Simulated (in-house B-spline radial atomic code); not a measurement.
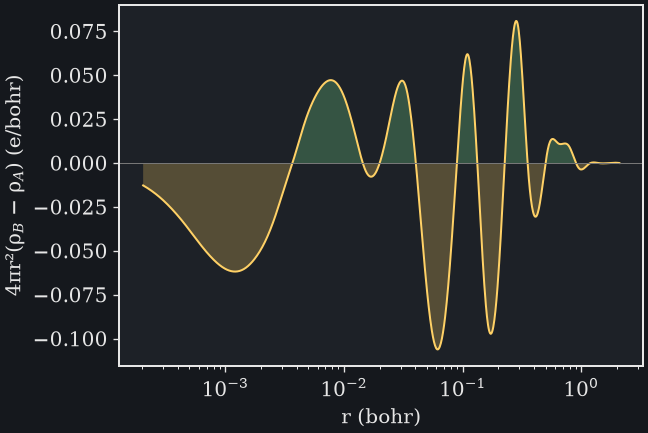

Cf³³⁺ (Z = 98, 65 electrons) in [Kr] 4d10 4f14 5s2 5p3 (high spin) was computed by two methods: PBE; TPSS. Both runs are scalar-relativistic, spin-polarised and spherical. Computed with an in-house B-spline radial code.

The plot shows the radial density of run B less that of run A; on the logarithmic r axis, areas aren't charges.

A is PBE and B is TPSS.

Q: Where does the charge move between the methods?

Answer: B holds 0.013 electrons more than A where the difference is positive (most at r = 0.28 bohr) and as many fewer where it is negative (most at r = 0.062 bohr), out of 65 electrons.

Cost: of two timed runs behind this, the shorter needed 0.42 s of wall time and the longer 0.82 s, on one thread (processor not recorded).
